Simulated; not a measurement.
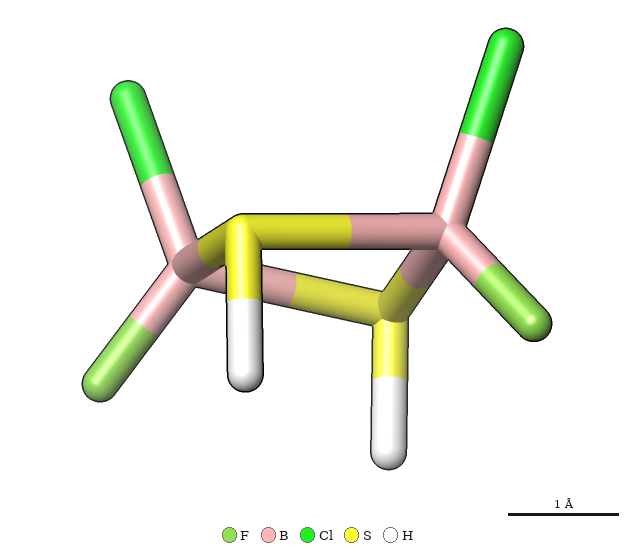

Starting geometry of the run.

Input:

```yaml
crystal:
  periodic: [false, false, false]
  atoms:
    - {symbol: F, position_ang: [-0.952256, -1.491322, -1.558556]}
    - {symbol: B, position_ang: [0.052240, -1.117811, -0.745993]}
    - {symbol: Cl, position_ang: [1.501797, -2.168755, -0.674338]}
    - {symbol: S, position_ang: [-0.605487, -0.781161, 1.120203]}
    - {symbol: B, position_ang: [0.357433, 0.960828, 0.861702]}
    - {symbol: F, position_ang: [-0.438667, 2.006627, 1.146856]}
    - {symbol: Cl, position_ang: [1.948896, 0.876329, 1.680813]}
    - {symbol: S, position_ang: [0.628567, 0.768525, -1.117729]}
    - {symbol: H, position_ang: [-1.804406, -0.305238, 0.732469]}
    - {symbol: H, position_ang: [-0.605116, 1.200778, -1.442429]}
basis:
  gaussian: {orbitals: def2-SVP}
magnetization: {spin_polarized: true, initial_magnetization: 0}
hamiltonian: {xc: {name: PBE}}
md: {timestep: 0.5 fs, n_steps: 20, ensemble: nvt_nose_hoover, temperature: 500, initial_velocities: maxwell_boltzmann, seed: 928}
```

Command:

```sh
dft run in.yaml --threads 4 --pin off --events-out ev --progress --plain --max-ram 11315MiB
```

Output (its end):

```
mean field -53495.23249130 eV, -1965.9135336842 hartree, gradient 6.0e-5 eV, S^2 0.000000; 1 other end points of the search recorded, 0 dependent functions left out
the calculation of the forces begins
reference -53495.23252418 eV, -1965.9135348926 hartree; 48, 48 occupied and 90, 90 virtual orbitals, 1520 factors
md step    19: t =     9.50 fs  T =   309.5 K  F+E_penalty+E_count = -53495.23249130 eV  E_kin = 0.320081 eV  conserved = -53494.91282062 eV  (32 SCF iters)
these checks for a lower state are left out or cut short: starts, cluster_reference, orbital_swaps, neighbouring_geometries, increment
1520 factors; their error is unknown
mean field -53495.22738848 eV, -1965.9133461590 hartree, gradient 6.0e-5 eV, S^2 0.000000; 0 other end points of the search recorded, 0 dependent functions left out
the calculation of the forces begins
reference -53495.22742136 eV, -1965.9133473673 hartree; 48, 48 occupied and 90, 90 virtual orbitals, 1520 factors
1520 factors; their error is unknown
mean field -53495.22738848 eV, -1965.9133461590 hartree, gradient 6.0e-5 eV, S^2 0.000000; 1 other end points of the search recorded, 0 dependent functions left out
the calculation of the forces begins
reference -53495.22742136 eV, -1965.9133473673 hartree; 48, 48 occupied and 90, 90 virtual orbitals, 1520 factors
md step    20: t =    10.00 fs  T =   304.6 K  F+E_penalty+E_count = -53495.22738848 eV  E_kin = 0.315024 eV  conserved = -53494.91283995 eV  (32 SCF iters)
Total energy: -53495.22742136 eV, -1965.9133473673 hartree
Atom 0 at    -0.884292    -1.480784    -1.581866 Å, force    -0.932348    -0.375489    -0.403002 eV/Å
Atom 1 at     0.103626    -1.103718    -0.760628 Å, force    -0.532052    -0.148075     0.621280 eV/Å
Atom 2 at     1.509465    -2.153191    -0.705864 Å, force     0.939700    -0.603899     0.162087 eV/Å
Atom 3 at    -0.631936    -0.756785     1.176548 Å, force     0.112332     0.050165    -0.307454 eV/Å
Atom 4 at     0.356850     1.025931     0.891471 Å, force    -0.103802    -1.297659    -0.278313 eV/Å
Atom 5 at    -0.438121     2.057929     1.178544 Å, force    -0.249382     0.620994    -0.079011 eV/Å
Atom 6 at     1.930408     0.847168     1.662183 Å, force     0.800095     0.204343     0.508286 eV/Å
Atom 7 at     0.609846     0.694654    -1.129445 Å, force     0.144987     1.775028    -0.041870 eV/Å
Atom 8 at    -1.785352    -0.294542     0.630793 Å, force    -0.309750    -0.008048     0.093163 eV/Å
Atom 9 at    -0.643076     1.227633    -1.316434 Å, force     0.130220    -0.217360    -0.275165 eV/Å
Dipole moment:    -0.413685     0.254621    -0.151333 e Å
```

The run converged.

A run of the calculation behind this (10 atoms in its input) took 74 s (wall time) on 4 threads of Arm Neoverse V2. The host was shared, and the program was a development build.
